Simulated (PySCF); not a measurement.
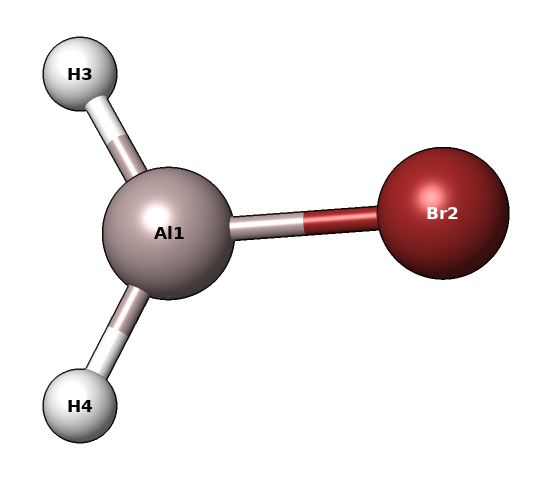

Atoms carry their numbers in the input. The computed structure is the end point of a PBE0-D4/def2-TZVP optimisation. No frequency run is at hand to confirm it as a minimum.

List the bonds and their lengths.

```csv
bond,length (Å)
Al1–Br2,2.256
Al1–H3,1.576
Al1–H4,1.576
```

The PBE0-D4/def2-TZVP relaxation behind this (4 atoms in its input) took 6.4 s on 4 threads of AMD EPYC 9B45. The host was shared with other jobs.
